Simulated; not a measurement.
A series of calculations on GeH3F and related structures

### Relaxation

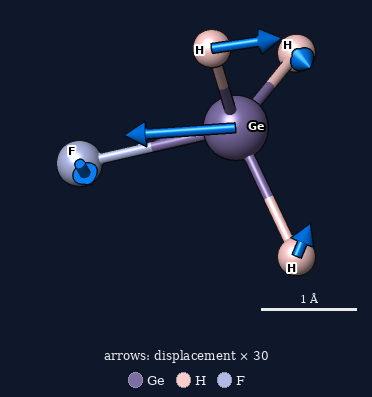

A relaxation of GeH3F. The starting structure is drawn; blue arrows show the displacements, magnified 30 times. The two geometries are superimposed by the best rigid fit.

Style: ball-and-stick. Shown at a tilt.

It is one of the separated products of a reaction.

Computed with RKS PBE0-D4/def2-TZVP. Settings: force threshold 0.005 eV/Å; at most 200 steps.

### What did the optimiser do to the structure, and how much energy did it gain?

The Ge atom moves most after the best rigid fit: 0.040 Å. Largest moves by element: Ge 0.040 Å, H 0.026 Å, F 0.015 Å. Near-neighbour distances that change, for instance: F–Ge 1.779 → 1.742 Å, Ge–H 1.526 → 1.533 Å. Bond angles that change, for instance: H–Ge–F 103.0° → 106.3°, H–Ge–H 114.8° → 112.5°. The energy falls by 0.027 eV in 3 geometry steps. Largest force component: 1.1 eV/Å at the start, 0.0032 eV/Å at the end.

### Relaxation

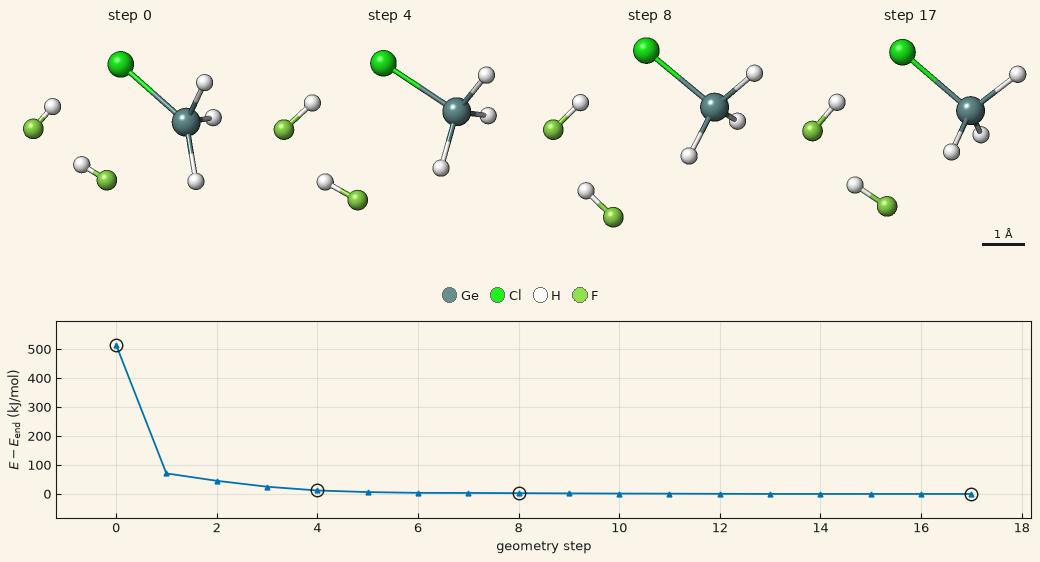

Frames of a relaxation of GeH5ClF2 (started from a transition state, displaced along its imaginary mode), marked on the history of the run. A ball-and-stick model, seen at a tilt.

Theory: RKS PBE0-D4/def2-TZVP. Settings: force threshold 0.005 eV/Å; at most 200 steps.

Question: Describe the path.

Answer: An H atom moves most after the best rigid fit: 1.11 Å. By element the largest moves are H 1.11 Å, F 0.96 Å, Cl 0.65 Å, Ge 0.33 Å. Near-neighbour distances that change, for instance: F–Ge 2.397 → 3.249 Å, F–H 0.719 → 0.944 Å, F–H 0.736 → 0.937 Å, Cl–H 1.961 → 2.060 Å. Among the angles between lasting bonds that change: Cl–Ge–H 143.0° → 105.9°, Cl–Ge–H 89.2° → 106.0°, Cl–Ge–H 92.0° → 103.1°. Over 17 geometry steps the energy falls by 515.6 kJ/mol. The largest force component goes from 25 to 0.0032 eV/Å. From step 0 to 4: an H atom moves most (0.60 Å), energy −503.6 kJ/mol. From step 4 to 8: H and F atoms move most (0.49 Å), energy −9.32 kJ/mol. From step 8 to 17: an H atom moves most (0.59 Å), energy −2.66 kJ/mol.

### Reaction

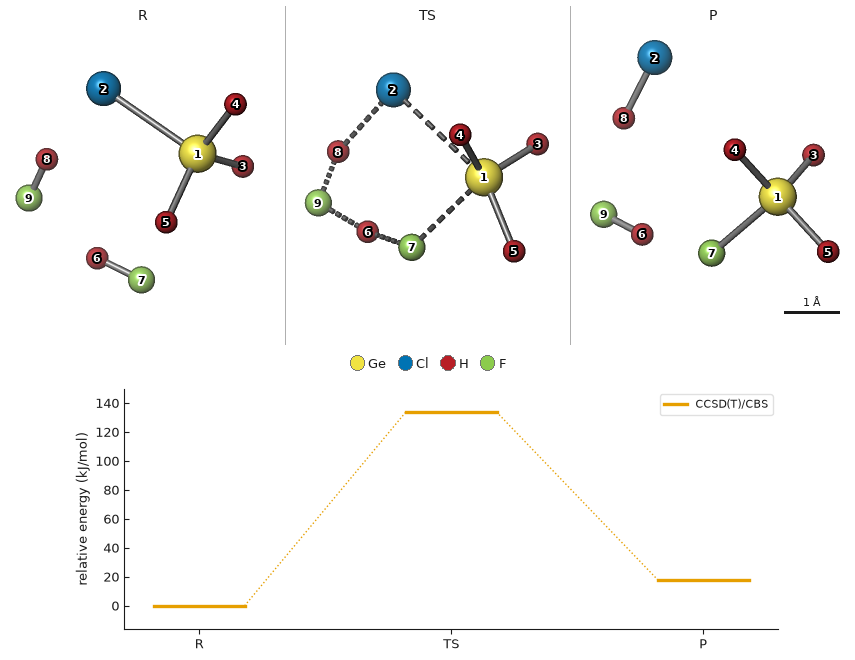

A reaction step of GeH5ClF2, with its energy diagram. The picture is a ball-and-stick view, seen at a tilt. Dashed sticks mark bonds that form or break.

Stationary points at PBE0-D4/def2-TZVP, single-point energies with CCSD(T)/CBS (def2-TZVPP where no basis is named). The energies are electronic, without zero-point or thermal terms, and both ends are the minima reached downhill from the saddle, with any fragments still in contact. CCSD(T)/CBS stands for a frozen-core estimate: MP2 correlation extrapolated from def2-TZVPP and def2-QZVPP, CCSD(T) minus MP2 from the smaller set.

Q: What happens, and what does it cost?

A: Counted by bonded pieces, R holds GeH₃Cl + HF + HF and P holds GeH₃F + HCl + HF. From R over the saddle to P, bonds form: Ge1–F7 (3.25 → 2.03 → 1.78 Å), Cl2–H8 (2.06 → 1.69 → 1.30 Å), H6–F9 (1.68 → 1.25 → 0.94 Å). Bonds break: Ge1–Cl2 (2.20 → 2.59 → 3.80 Å), H6–F7 (0.94 → 1.05 → 1.59 Å), H8–F9 (0.94 → 1.04 → 1.82 Å). The saddle has one imaginary mode, 257i cm⁻¹. With CCSD(T)/CBS the barrier is 133.8 kJ/mol from R and 116.0 kJ/mol from P, and P lies 17.9 kJ/mol above R.

### Path

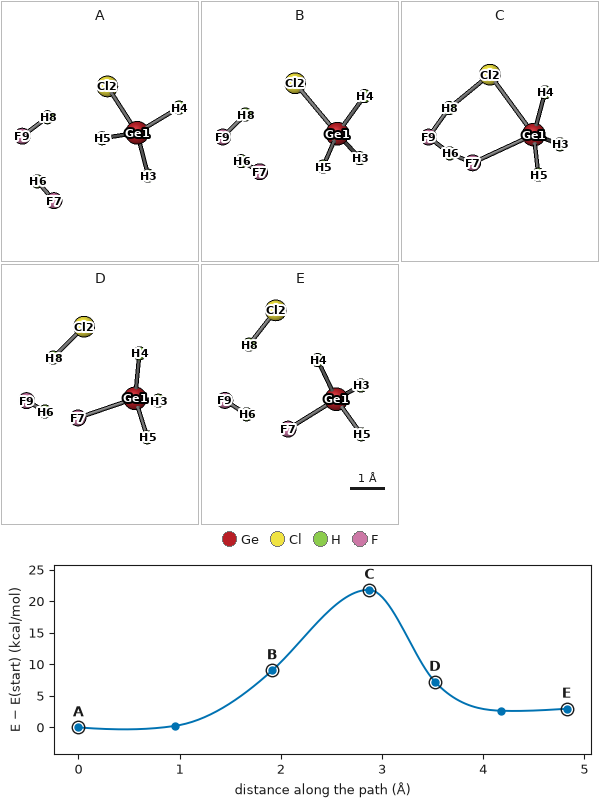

A nudged-elastic-band calculation for GeH5ClF2. Images are numbered from 0 (start) to 6 (end). Frames A to E are images 0, 2, 3, 4, 6. The picture is a ball-and-stick view, seen at a tilt.

Computed with RKS PBE0-D4/def2-SVP. Set-up: 5 movable images; climbing image.

Question: Read off the barrier and say what moves.

Answer: Breaking: Ge1–Cl2 (2.20 → 2.58 at the top → 3.80 Å), H6–F7 (0.94 → 1.07 at the top → 1.59 Å), H8–F9 (0.94 → 1.06 at the top → 1.82 Å). Forming: Cl2–H8 (2.06 → 1.65 at the top → 1.30 Å), Ge1–F7 (3.25 → 2.01 at the top → 1.78 Å), H6–F9 (1.68 → 1.21 at the top → 0.94 Å). The energy climbs by 21.8 kcal/mol to image 3 and then falls by 18.9 kcal/mol, so the end point sits at +3.0 kcal/mol. The band converged in 15 iterations. The largest component of the band force went from 3.5 to 0.025 eV/Å. The climbing image converged on the top of the path. The largest force component is 0.15 eV/Å at the start and 0.26 eV/Å at the end; unless such forces sit on atoms held in place, that end is no minimum, and the barrier measured from it can be far off.

Cost: 6 of the runs behind this (inputs of 5 to 9 atoms) took 1.9 to 81 s of wall time each (median 52 s), on 8 threads of Arm Neoverse V2. For example: PBE0-D4/def2-TZVP relaxation (5 atoms), 1.9 s; PBE0-D4/def2-TZVP (9 atoms), 25 s; PBE0-D4/def2-TZVP vibrational analysis (3 runs, 9 atoms), 50 to 54 s each. Launch command: `dft run in.yaml --threads 8 --pin off --events-out ev --progress --plain --max-ram 19148MiB`. This isn't a like-for-like benchmark. The hosts were shared, and the program was a development build.
